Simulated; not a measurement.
# Simulated STM of Cr(100)-(2x1)-Sn surface alloy

Aim: Tersoff-Hamann images and vacuum spectra of Cr(100)-(2x1)-Sn surface alloy.

Calculated with an electronic-structure code; plane-wave DFT, PBE-D3(BJ), built-in PAW, in the first sound run; inputs show where later runs differ.

## 1. Set-up

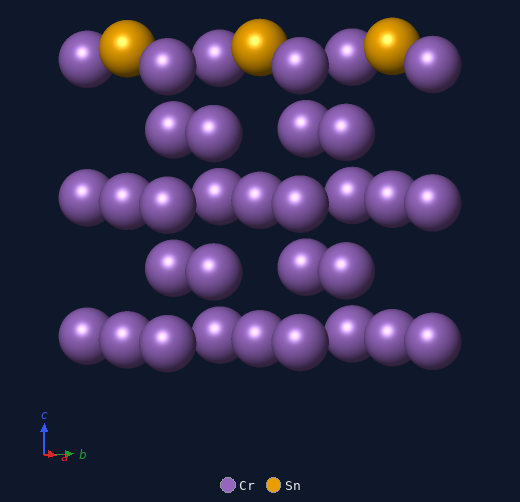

The starting structure, seen from the side, with the c axis up (chromium purple, tin orange). 1×2×1 cells are drawn. Some periodic images of atoms are drawn too.

The cell holds 10 atoms: 9 Cr and 1 Sn. Cell: a = 5.760 Å, b = 2.880 Å, c = 23.060 Å, α = 90.0°, β = 90.0°, γ = 90.0°. Vacuum lies along c.

## 2. Relaxation

The structure is relaxed first, because levels and dipoles at a surface follow the positions of the outer atoms.

File input.yaml:

```yaml
crystal:
  lattice:
    - [5.76, 0.0, 0.0]
    - [0.0, 2.88, 0.0]
    - [0.0, 0.0, 23.06]
  atoms:
    - { symbol: Cr, position: [0.0, 0.0, 0.3686036427], spin: 2.0 }
    - { symbol: Cr, position: [0.5, 0.0, 0.3686036427], spin: 2.0 }
    - { symbol: Cr, position: [0.25, 0.5, 0.4310494363], spin: -2.0 }
    - { symbol: Cr, position: [0.75, 0.5, 0.4310494363], spin: -2.0 }
    - { symbol: Cr, position: [0.0, 0.0, 0.4934952298], spin: 2.0 }
    - { symbol: Cr, position: [0.5, 0.0, 0.4934952298], spin: 2.0 }
    - { symbol: Cr, position: [0.25, 0.5, 0.5559410234], spin: -2.0 }
    - { symbol: Cr, position: [0.75, 0.5, 0.5559410234], spin: -2.0 }
    - { symbol: Cr, position: [0.0, 0.0, 0.618386817], spin: 2.0 }
    - { symbol: Sn, position: [0.5, 0.0, 0.6313963573] }
magnetization:
  spin_polarized: true
kpoints:
  mp_grid: { grid: [5, 10, 1] }
hamiltonian:
  xc: pbe
  dispersion: d3bj
scf:
  occupations: { method: fermi_dirac, width: 0.1 }
  convergence: { dr2_threshold: 1.0e-08 }
efield:
  axis: 3
  dipole_correction: true
  ramp_position: 0.97
  ramp_width: 0.06
relax:
  f_tol: 0.015
  max_steps: 90
  constraints: [{ sites: [0, 1, 2, 3] }]
output:
  write_potential: true
  write_density: true
  volumetric_format: npy
```

Launch:

```bash
$ dft run input.yaml --threads 4 --pin off --max-ram 6144MiB --backend cpu --events-out ev --progress --plain --runs-dir out
```

Numbers of over 12 decimals in the logs are rounded to 6 here.

Output:

```text
Engine: dft, x86_64-unknown-linux-gnu
Pseudopotentials: kind: paw
Pseudopotential: Cr, paw, valence charge 14, recommended cutoff 420 eV (normal), Cr.paw
Pseudopotential: Sn, paw, valence charge 14, recommended cutoff 420 eV (normal), Sn.paw
Functional definition: PBE
  parameter kappa = 0.804
  parameter beta = 0.066725
  exchange = pbe_x(kappa = kappa, mu = beta*pi^2/3)
  correlation = pbe_c(beta = beta)
Crystal: 10 atoms, lattice volume = 382.538 Å³
Basis set: ecut = 420 eV, 7503 PW (Γ), exchange–correlation on 80×40×320 points (8 copies of the dense FFT grid, shifted against one another)
Bands: 95, of which v1, the nominal top of the filled ones, is band 70 counted from 1 (69 counted from 0)
Symmetry: 4 space group operations
k-points: 18 of 50
Non-local potential: Cr, projectors of the file, l = 0: 3, l = 1: 2, l = 2: 3, l = 3: 1
Non-local potential: Sn, projectors of the file, l = 0: 2, l = 1: 2, l = 2: 2, l = 3: 2
PAW form: soft (Blöchl's): semilocal exchange-correlation on the pseudo side does not see the compensation charge
PAW one-centre angular grid: Cr, 590 points (default); XC on 64 Gauss nodes
PAW one-centre angular grid: Sn, 590 points (default); XC on 64 Gauss nodes
Initial density: superposition of atomic densities (neutral atoms: chi_scale 0, normalization atom)
Starting moments: Σ|m| = 18 μB on 9 of 10 sites
Initial wavefunctions: pseudopotential atomic-orbital guess
Functional: x = pbe(κ = 0.804, μ = 0.219515), c = pbe(β = 0.066725)
SCF iter   1: F=—  HF=-36439.068747 eV  |F-HF|=—  |Δ(HF+E_count)|=         —  Δρ=5.84e-2 (↑5.41e-2 ↓5.84e-2)  dr2=5.87e1  dr2_m=8.33e-1  M=2.680 μB ∫|m|=14.100 μB  β_m=0.88  ethr=3.10e-3  p=0.000 e·Å  D=7.87e-7 V/Å  ΔV_dip=-0.00 eV  dr2_dipole=4.22e-1  V_vac-E_F(+/−)=6.29/6.29 eV  ⟨swp⟩=9.9  Hψ=16949  notcnv=0
Mixer restart at iter 1: flushing history
efield: sawtooth ramp at fractional position 0.9700 (set: `efield.ramp_position`, or a place that a band, a saddle search or an elastic batch's reference lends), width 0.0600; the density the first Hamiltonian is built on has a dipole p = 0.000 e·Å; the dipole correction subtracts the counter field D = 7.87e-7 V/Å, which shifts the + side's vacuum level by -0.00 eV against the − side's; the planar-averaged density in the ramp window peaks in size at 6.1e-6 e/Å³
preconditioner: auto → LDOS  [metal: Δε(μ)=0.026 eV  Ē_g=7.622 eV  σ=0.100 eV  W_gap=0.06  n_scr=66 (ndim 8)  ℏωp=15.7 eV  f_vac=0.582  D(μ)=5.70/eV (n_scr^D=30)]
spin=Collinear: LDOS preconditioning applied to the charge; magnetization (m = ρ↑ − ρ↓) channel mixes plain (no charge-response kernel on spin).
SCF iter   2: F=—  HF=-36422.915060 eV  |F-HF|=—  |Δ(HF+E_count)|=    1.62e1  Δρ=2.15e-2 (↑1.59e-2 ↓2.15e-2)  dr2=7.80e0  dr2_m=2.28e-1  M=2.913 μB ∫|m|=15.326 μB  β_m=0.35  ethr=3.10e-3  p=-0.051 e·Å  D=-2.40e-2 V/Å  ΔV_dip=0.55 eV  dr2_dipole=2.37e-2  V_vac-E_F(+/−)=5.60/5.05 eV  ⟨swp⟩=3.1  Hψ=8918  notcnv=0  defer=33
density mixer auto → msr1: a metal under ldos (density of states about μ 2.03 of a free-electron gas's, 66 screened modes)
SCF iter   3: F=—  HF=-36421.534690 eV  |F-HF|=—  |Δ(HF+E_count)|=    1.38e0  Δρ=1.35e-2 (↑1.09e-2 ↓1.35e-2)  dr2=8.05e-1  dr2_m=3.32e-1  M=3.212 μB ∫|m|=15.759 μB  β_m=0.59  ethr=3.10e-3  p=-0.065 e·Å  D=-3.08e-2 V/Å  ΔV_dip=0.71 eV  dr2_dipole=1.59e-2  V_vac-E_F(+/−)=5.04/4.33 eV  ⟨swp⟩=2.8  Hψ=5812  notcnv=0  defer=6
SCF iter   4: F=—  HF=-36421.689654 eV  |F-HF|=—  |Δ(HF+E_count)|=   1.55e-1  Δρ=5.77e-3 (↑5.62e-3 ↓5.77e-3)  dr2=3.04e-2  dr2_m=1.06e-1  M=3.747 μB ∫|m|=16.161 μB  β_m=0.79  ethr=5.75e-4  p=-0.045 e·Å  D=-2.13e-2 V/Å  ΔV_dip=0.49 eV  dr2_dipole=1.97e-6  V_vac-E_F(+/−)=4.44/3.95 eV  ⟨swp⟩=3.4  Hψ=5963  notcnv=0  defer=6
SCF iter   5: F=—  HF=-36422.231639 eV  |F-HF|=—  |Δ(HF+E_count)|=         —  Δρ=1.82e-2 (↑1.82e-2 ↓1.49e-2)  dr2=1.05e-1  dr2_m=9.37e-1  M=4.867 μB ∫|m|=18.308 μB  β_m=1.00  ethr=2.17e-5  p=-0.039 e·Å  D=-1.84e-2 V/Å  ΔV_dip=0.42 eV  dr2_dipole=6.26e-5  V_vac-E_F(+/−)=4.26/3.83 eV  ⟨swp⟩=3.1  Hψ=7890  notcnv=0  defer=4  κ⁻¹=9.6e-4(r=3)
SCF iter   6: F=—  HF=-36422.052402 eV  |F-HF|=—  |Δ(HF+E_count)|=   1.79e-1  Δρ=5.19e-3 (↑4.86e-3 ↓5.19e-3)  dr2=1.87e-1  dr2_m=4.61e-2  M=4.873 μB ∫|m|=18.695 μB  β_m=0.79  ethr=3.57e-5  p=-0.039 e·Å  D=-1.86e-2 V/Å  ΔV_dip=0.43 eV  dr2_dipole=1.13e-2  V_vac-E_F(+/−)=4.24/3.81 eV  ⟨swp⟩=2.8  Hψ=7684  notcnv=0  defer=4
SCF iter   7: F=—  HF=-36422.016950 eV  |F-HF|=—  |Δ(HF+E_count)|=   3.55e-2  Δρ=2.71e-3 (↑2.59e-3 ↓2.71e-3)  dr2=6.24e-2  dr2_m=1.21e-2  M=4.883 μB ∫|m|=18.586 μB  β_m=0.62  ethr=3.57e-5  p=-0.036 e·Å  D=-1.70e-2 V/Å  ΔV_dip=0.39 eV  dr2_dipole=3.50e-3  V_vac-E_F(+/−)=4.24/3.85 eV  ⟨swp⟩=2.5  Hψ=7108  notcnv=0  defer=10
SCF iter   8: F=—  HF=-36421.999591 eV  |F-HF|=—  |Δ(HF+E_count)|=   1.74e-2  Δρ=6.13e-4 (↑4.74e-4 ↓6.13e-4)  dr2=3.39e-3  dr2_m=7.04e-4  M=4.878 μB ∫|m|=18.561 μB  β_m=0.59  ethr=3.57e-5  p=-0.038 e·Å  D=-1.80e-2 V/Å  ΔV_dip=0.41 eV  dr2_dipole=1.77e-4  V_vac-E_F(+/−)=4.22/3.80 eV  ⟨swp⟩=2.1  Hψ=6353  notcnv=0  defer=11
SCF iter   9: F=—  HF=-36421.999196 eV  |F-HF|=—  |Δ(HF+E_count)|=   3.94e-4  Δρ=1.64e-4 (↑1.55e-4 ↓1.64e-4)  dr2=4.60e-4  dr2_m=6.47e-5  M=4.883 μB ∫|m|=18.573 μB  β_m=0.66  ethr=2.42e-6  p=-0.040 e·Å  D=-1.89e-2 V/Å  ΔV_dip=0.44 eV  dr2_dipole=3.44e-5  V_vac-E_F(+/−)=4.21/3.78 eV  ⟨swp⟩=3.1  Hψ=5510  notcnv=0  defer=11
SCF iter  10: F=—  HF=-36421.999330 eV  |F-HF|=—  |Δ(HF+E_count)|=   1.34e-4  Δρ=1.81e-4 (↑1.81e-4 ↓1.25e-4)  dr2=1.24e-4  dr2_m=6.50e-5  M=4.891 μB ∫|m|=18.596 μB  β_m=0.72  ethr=3.28e-7  p=-0.041 e·Å  D=-1.95e-2 V/Å  ΔV_dip=0.45 eV  dr2_dipole=4.09e-7  V_vac-E_F(+/−)=4.20/3.75 eV  ⟨swp⟩=2.1  Hψ=4752  notcnv=0  defer=11
SCF iter  11: F=—  HF=-36421.999370 eV  |F-HF|=—  |Δ(HF+E_count)|=   3.95e-5  Δρ=1.00e-4 (↑9.85e-5 ↓1.00e-4)  dr2=5.25e-5  dr2_m=2.23e-5  M=4.896 μB ∫|m|=18.613 μB  β_m=0.68  ethr=8.85e-8  p=-0.042 e·Å  D=-1.99e-2 V/Å  ΔV_dip=0.46 eV  dr2_dipole=6.38e-8  V_vac-E_F(+/−)=4.20/3.74 eV  ⟨swp⟩=3.1  Hψ=6644  notcnv=0  defer=11
SCF iter  12: F=—  HF=-36421.999358 eV  |F-HF|=—  |Δ(HF+E_count)|=   1.21e-5  Δρ=3.34e-5 (↑2.32e-5 ↓3.34e-5)  dr2=5.42e-6  dr2_m=1.67e-6  M=4.894 μB ∫|m|=18.608 μB  β_m=0.69  ethr=3.75e-8  p=-0.042 e·Å  D=-1.99e-2 V/Å  ΔV_dip=0.46 eV  dr2_dipole=2.64e-7  V_vac-E_F(+/−)=4.20/3.74 eV  ⟨swp⟩=2.5  Hψ=5239  notcnv=0  defer=11
[...]
SCF iter   2: F=—  HF=-36422.169006 eV  |F-HF|=—  |Δ(HF+E_count)|=   1.56e-4  Δρ=1.86e-4 (↑1.86e-4 ↓1.43e-4)  dr2=1.74e-4  dr2_m=3.72e-5  M=4.632 μB ∫|m|=17.998 μB  β_m=0.38  ethr=2.59e-7  p=-0.048 e·Å  D=-2.28e-2 V/Å  ΔV_dip=0.53 eV  dr2_dipole=1.34e-5  V_vac-E_F(+/−)=4.26/3.74 eV  ⟨swp⟩=2.0  Hψ=6401  notcnv=0  defer=11
density mixer auto → msr1: a metal under ldos (density of states about μ 1.88 of a free-electron gas's, 66 screened modes)
SCF iter   3: F=—  HF=-36422.168926 eV  |F-HF|=—  |Δ(HF+E_count)|=   7.99e-5  Δρ=1.07e-4 (↑7.85e-5 ↓1.07e-4)  dr2=4.66e-5  dr2_m=1.78e-5  M=4.632 μB ∫|m|=17.995 μB  β_m=0.58  ethr=1.24e-7  p=-0.048 e·Å  D=-2.28e-2 V/Å  ΔV_dip=0.53 eV  dr2_dipole=7.64e-6  V_vac-E_F(+/−)=4.26/3.74 eV  ⟨swp⟩=1.8  Hψ=4256  notcnv=0  defer=11
SCF iter   4: F=—  HF=-36422.168956 eV  |F-HF|=—  |Δ(HF+E_count)|=   3.05e-5  Δρ=3.00e-5 (↑2.09e-5 ↓3.00e-5)  dr2=4.60e-6  dr2_m=8.81e-7  M=4.633 μB ∫|m|=18.002 μB  β_m=0.61  ethr=3.33e-8  p=-0.048 e·Å  D=-2.28e-2 V/Å  ΔV_dip=0.53 eV  dr2_dipole=3.68e-7  V_vac-E_F(+/−)=4.26/3.74 eV  ⟨swp⟩=2.0  Hψ=5912  notcnv=0  defer=11
SCF iter   5: F=—  HF=-36422.168960 eV  |F-HF|=—  |Δ(HF+E_count)|=   3.10e-6  Δρ=2.16e-5 (↑2.16e-5 ↓2.09e-5)  dr2=1.23e-6  dr2_m=1.28e-6  M=4.634 μB ∫|m|=18.006 μB  β_m=0.61  ethr=3.29e-9  p=-0.048 e·Å  D=-2.28e-2 V/Å  ΔV_dip=0.53 eV  dr2_dipole=2.79e-8  V_vac-E_F(+/−)=4.26/3.74 eV  ⟨swp⟩=3.4  Hψ=7172  notcnv=0  defer=11
SCF iter   6: F=—  HF=-36422.168960 eV  |F-HF|=—  |Δ(HF+E_count)|=   8.04e-7  Δρ=7.60e-6 (↑7.60e-6 ↓6.23e-6)  dr2=1.06e-7  dr2_m=1.50e-7  M=4.634 μB ∫|m|=18.006 μB  β_m=0.69  ethr=8.76e-10  p=-0.048 e·Å  D=-2.28e-2 V/Å  ΔV_dip=0.53 eV  dr2_dipole=1.46e-9  V_vac-E_F(+/−)=4.26/3.74 eV  ⟨swp⟩=2.5  Hψ=5577  notcnv=0  defer=11
SCF iter   7: F=—  HF=-36422.168961 eV  |F-HF|=—  |Δ(HF+E_count)|=   2.38e-7  Δρ=3.24e-6 (↑3.24e-6 ↓3.02e-6)  dr2=4.06e-8  dr2_m=2.60e-8  M=4.634 μB ∫|m|=18.007 μB  β_m=0.61  ethr=7.55e-11  p=-0.048 e·Å  D=-2.28e-2 V/Å  ΔV_dip=0.53 eV  dr2_dipole=5.17e-10  V_vac-E_F(+/−)=4.26/3.74 eV  ⟨swp⟩=3.4  Hψ=7261  notcnv=0  defer=11
SCF iter   8: F=—  HF=-36422.168961 eV  |F-HF|=—  |Δ(HF+E_count)|=   1.26e-8  Δρ=1.46e-6 (↑1.30e-6 ↓1.46e-6)  dr2=3.68e-9  dr2_m=5.99e-9  M=4.634 μB ∫|m|=18.007 μB  β_m=0.80  ethr=2.90e-11  p=-0.048 e·Å  D=-2.29e-2 V/Å  ΔV_dip=0.53 eV  dr2_dipole=1.93e-10  V_vac-E_F(+/−)=4.26/3.74 eV  ⟨swp⟩=3.1  Hψ=6967  notcnv=0  defer=11
SCF iter   9: F=—  HF=-36422.168961 eV  |F-HF|=—  |Δ(HF+E_count)|=   6.56e-9  Δρ=8.93e-7 (↑8.93e-7 ↓5.70e-7)  dr2=1.23e-8  dr2_m=1.76e-10  M=4.634 μB ∫|m|=18.007 μB  β_m=0.74  ethr=2.63e-12  p=-0.048 e·Å  D=-2.29e-2 V/Å  ΔV_dip=0.53 eV  dr2_dipole=1.23e-9  V_vac-E_F(+/−)=4.26/3.74 eV  ⟨swp⟩=3.4  Hψ=8443  notcnv=0  defer=11
SCF iter  10: F=-36422.168961 eV  HF=-36422.168961 eV  |F-HF|=1.99e-9  |Δ(HF+E_count)|=   1.14e-9  Δρ=2.24e-7 (↑2.24e-7 ↓1.47e-7)  dr2=1.77e-9  dr2_m=2.03e-11  M=4.634 μB ∫|m|=18.007 μB  ethr=2.63e-12  p=-0.048 e·Å  D=-2.29e-2 V/Å  ΔV_dip=0.53 eV  dr2_dipole=4.60e-10  V_vac-E_F(+/−)=4.26/3.74 eV  ⟨swp⟩=6.0  Hψ=18148  notcnv=0
SCF 5 converged in 10 iterations: F = -36422.168961 eV  dr2 = 1.77e-9
relax step   5: F+E_penalty+E_count = -36422.16896059 eV  Δ(F+E_penalty+E_count) = -1.771e-4 eV  max|allowed force component| = 1.243e-2 eV/Å  Δτ_max = 0.0066 Å  (10 SCF iters, accepted)
NSCF: frozen V_eff on 18 k-points
the band table was solved once a step of the walk had ended and its energy, with any forces and stress, was formed, with the checks that follow a solve (15055 applications of the Hamiltonian). They found nothing against the state; the energy, forces and stress were not computed again (output.eigenvalues in the input reference)
WARN: The output density's exchange-correlation potential varies sharply where the density is thin. Do not read a vacuum level from v_tot or v_xc, or from such a field of the output density. On a cell that repeats whose density bears no net charge and no dipole along the vacuum's axis use v_es (v_loc + v_h of the components); under efield.dipole_correction with no amplitude use v_es + v_field, which holds any externa [...]
SCF converged after 10 iterations
Magnetization: 4.6337 μB (72.3168 up, 67.6832 down)
Absolute magnetization: 18.0085 μB (∫|ρ↑−ρ↓|, with the PAW one-centre terms)
Spin contamination: 3.9725 ħ² per cell (⟨S²⟩ above its minimum at these occupations)
Per-site moments (μB) at R_I (Å): [(2.601236, 1.028838), (2.629599, 1.028838), (-1.552801, 1.023543), (-1.552801, 1.023543), (1.167880, 1.019470), (1.274293, 1.019446), (-1.441098, 1.003954), (-1.441098, 1.003954), (2.189598, 1.003954), (-0.024551, 1.164165)]
Free energy (F): -36422.168961 eV
Harris-Foulkes:  -36422.168961 eV  (|F-HF|=1.99e-9)
Internal energy: -36421.923807 eV  (E = F + TS)
E sigma→0 (E₀):  -36422.046384 eV
Entropy (-TS):   -0.245153 eV (-24.515 meV/atom)
Fermi energy:    3.524701 eV
Dipole field:    D = -0.022875 V/Å  (p = -0.048358 e·Å, saw-weighted, corrected)
Work function:   Φ+ = 4.2639 eV   Φ− = 3.7364 eV
Levels:          The Fermi level and band energies are counted from a zero that moves with the ramp; work functions are not
--- Per-component energies (eV) ---
  E_band       = -3443.223950
  E_kinetic    = 3272.312859
  E_local      = -203762.556073  (includes V_loc(G=0)·N_el)
  E_nonlocal   = 695.141365
  E_hartree    = 100289.587071
  E_xc         = -1635.296544
  E_vxc        = -1693.554485  (∫ρ·V_xc dr)
  E_paw        = -14906.535636  (= ΣΔE_a)
  E_vpaw       = -2533.353395  (= ΣTr[D̂ρ^β])
  E_aug_tail   = 0.003289  (compensation charges beyond the density's cutoff)
  E_efield     = 0.000553  (sawtooth field / dipole correction)
  E_vefield    = -0.393580  (∫n·V_field dr)
  E_ewald      = 79628.823211
  E_disp       = -3.403902  (pairwise vdW)
  E_smearing   = -0.245153  (= −TS)
  E_closure    = -0.000000  (closes the sum)
  Σ components = -36422.168961   (vs F -36422.168961, Δ=0.00e0)
--- Forces (eV/Å), atoms counted from 1 ---
  atom   1  Cr     0.00000000     0.00000000     0.54843001
  atom   2  Cr     0.00000000     0.00000000     0.53456313
  atom   3  Cr     0.03252063     0.00000000    -0.54359518
  atom   4  Cr    -0.03252063     0.00000000    -0.54359518
  atom   5  Cr     0.00000000     0.00000000     0.00184514
  atom   6  Cr     0.00000000     0.00000000     0.01243088
  atom   7  Cr    -0.00067480     0.00000000    -0.00742484
  atom   8  Cr     0.00067480     0.00000000    -0.00742484
  atom   9  Cr     0.00000000     0.00000000     0.00233933
  atom  10  Sn     0.00000000     0.00000000     0.00246364
  max |Σ_I F_I| component: 3.21e-5 eV/Å
--- Band table (eV; the first three rows and the last of 36) ---
  k-point 0 ↑: bands = [... 66 lower, 2.7023, 2.7545, 2.8255, 3.0262, 3.2330, 3.3831, 3.4205, 3.4837, ... 21 higher]
  k-point 1 ↑: bands = [... 66 lower, 2.6634, 2.9362, 2.9536, 2.9758, 2.9907, 3.2700, 3.4451, 3.5296, ... 21 higher]
  k-point 2 ↑: bands = [... 66 lower, 2.5525, 2.5973, 2.8317, 2.9741, 3.0982, 3.3692, 3.4765, 3.5904, ... 21 higher]
  k-point 17 ↓: bands = [... 66 lower, 2.9480, 3.6693, 4.0849, 4.5405, 4.5989, 4.6125, 4.6231, 4.6619, ... 21 higher]
--- Relaxed structure (5 steps of the walk, 5 accepted, 0 SCFs on fresh bases) ---
  F+E_penalty+E_count = -36422.16896059 eV   max|allowed force component| = 1.243e-2 eV/Å
  atoms:
    - { symbol: Cr, position: [0.0, 0.0, 0.368604] }
    - { symbol: Cr, position: [0.5, 0.0, 0.368604] }
    - { symbol: Cr, position: [0.25, 0.5, 0.431049] }
    - { symbol: Cr, position: [0.750000, 0.5, 0.431049] }
    - { symbol: Cr, position: [0.0, 0.0, 0.492526] }
    - { symbol: Cr, position: [0.5, 0.0, 0.494667] }
    - { symbol: Cr, position: [0.245842, 0.5, 0.554300] }
    - { symbol: Cr, position: [0.754158, 0.5, 0.554300] }
    - { symbol: Cr, position: [0.0, 0.0, 0.613199] }
    - { symbol: Sn, position: [0.5, 0.0, 0.638256] }
```

The job ended after 3.2 min (4 threads of AMD EPYC 7B13 (Zen 3), shared host; peak memory 1.8 GiB).

Step by step:

```
step  energy less that of the first step (eV)  largest force component (eV/Å)
   1                                   0.0000                          1.1720
   2                                  -0.1600                          0.2808
   3                                  -0.1681                          0.0714
   4                                  -0.1694                          0.0454
   5                                  -0.1696                          0.0124
```

Forces are held to the 4 operations that the run works with; a distortion that breaks them can't arise in this run.

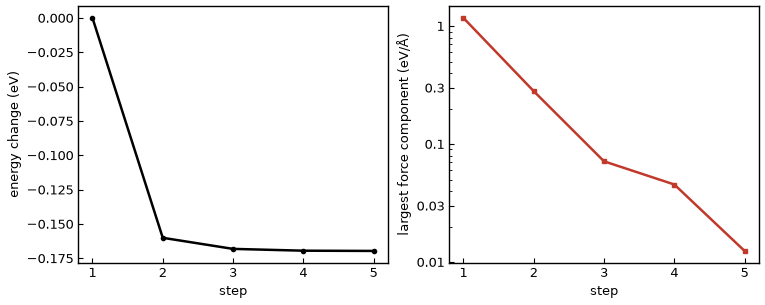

Energy and largest force along the relaxation.

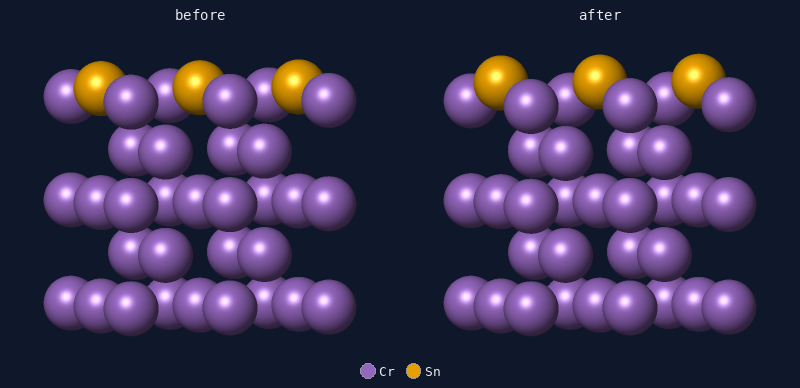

The structure before and after the relaxation, drawn at the same scale.

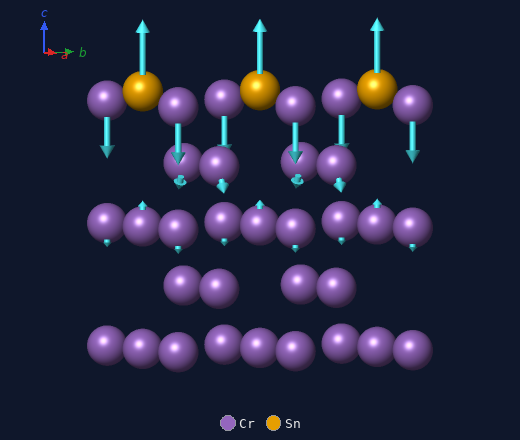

Displacements in the relaxation, exaggerated; the longest in the cell stands for 0.16 Å. 1×2×1 cells are drawn. Some periodic images of atoms are drawn too.

The atoms that moved most (Å):

```
atom      dx     dy      dz  length
Sn10   0.000  0.000   0.158   0.158
 Cr9   0.000  0.000  -0.120   0.120
 Cr8   0.024  0.000  -0.038   0.045
 Cr7  -0.024  0.000  -0.038   0.045
 Cr6   0.000  0.000   0.027   0.027
 Cr5   0.000  0.000  -0.022   0.022
```

Numbers from this step:

```yaml
energy_at_zero_smearing: -36422.0464 eV
total_moment: 4.634 μB
work_function_upper_face: 4.264 eV
work_function_lower_face: 3.736 eV
dipole_along_the_normal: -0.04836 e·Å
step_between_the_vacuum_levels: 0.5275 eV
```

Site moment by atom:

```
atom  site moment (μB)
 Cr1              2.60
 Cr2              2.63
 Cr3             -1.55
 Cr4             -1.55
 Cr5              1.17
 Cr6              1.27
 Cr7             -1.44
 Cr8             -1.44
 Cr9              2.19
Sn10             -0.02
```

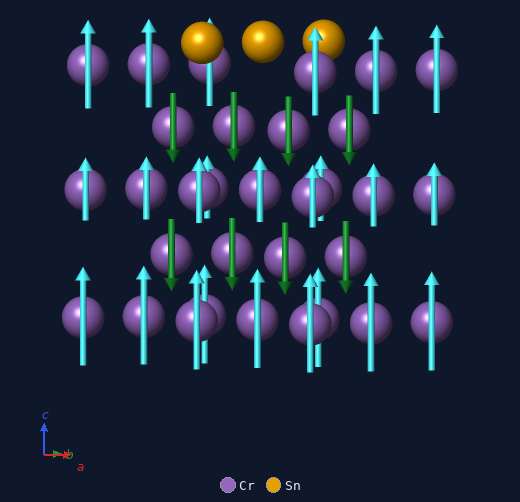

Site moment as arrows, the longest 2.63 μB. Up and down stand for the sign. Arrows give size and sign along the axis of quantisation, drawn up and down the page. Each arrow also spans its atom, so small moments look longer than they are. The two directions have two colours. 1×2×1 cells are drawn. Some periodic images of atoms are drawn too.

The relaxation took 5 steps and lowered the energy by 0.17 eV; the largest force on the free atoms ends at 0.012 eV/Å.

The work function of the upper face is 4.26 eV.

(Part 1 of 3 ends here.)

[Logs are printed without paths, hosts, clocks, repeated set-up lines and the standing remarks that a program may print on its own settings, such as how far it seeks lower states.]

[Hosts, paths, dates, database ids (printed as entryN), source tags and the programs' standing remarks are cut or masked in the printed files.]
